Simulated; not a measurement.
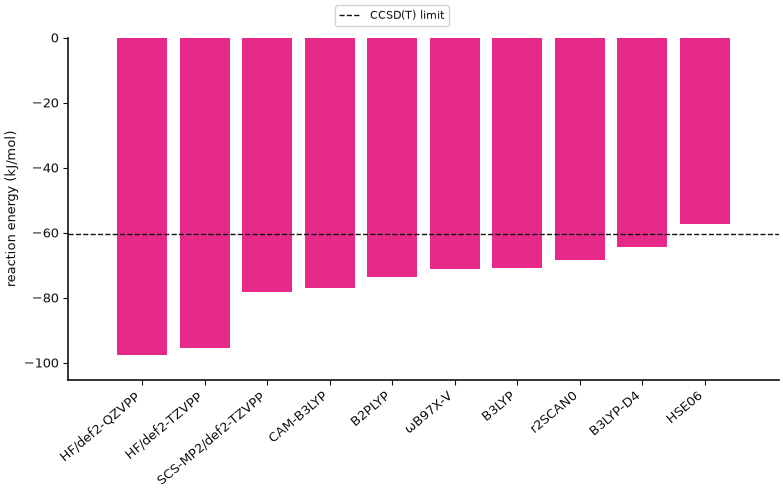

Electronic reaction energy of GeSiH₅OF ([OH][GeH]([F])[SiH3]) + HF (F) → GeH₂OF₂ ([OH][GeH]([F])[F]) + SiH₄ ([SiH4]) (SMILES in brackets) at several levels (functionals in def2-TZVPP unless a basis is named), isolated molecules at PBE0-D4 triple-zeta geometries, minima by their frequencies, no zero-point or thermal terms. The line is frozen-core CCSD(T) at the basis limit (MP2 extrapolated from triple and quadruple zeta, plus CCSD(T) less MP2 in a smaller set). B2PLYP holds a correlation term that converges slowly with the basis, so part of the distance to the limit is basis error. No dispersion term is added to CAM-B3LYP, B2PLYP, B3LYP, r2SCAN0 and HSE06. The distance of SCS-MP2/def2-TZVPP to the limit includes basis error. The limit lies 9.2 kJ/mol from CCSD(T)/def2-TZVPP, so the line itself is uncertain by a part of that.

> Which level comes closest to the line (CCSD(T) limit), and which misses most?

Closest HSE06 (−57.5 kJ/mol), against −60.4 kJ/mol; farthest HF/def2-QZVPP (−97.5 kJ/mol).

> What do zero-point energy and temperature add?

Zero-point change −1.9 kJ/mol; at 298.15 K and 1 bar the CCSD(T) limit plus thermal terms gives an enthalpy of reaction of −65.5 and a free energy of −62.0 kJ/mol (harmonic PBE0-D4 modes, ideal gas).

Known limits of this run: no scalar relativity up to krypton; outer-core shells are correlated without core-valence functions, which makes the correlated values less sure.
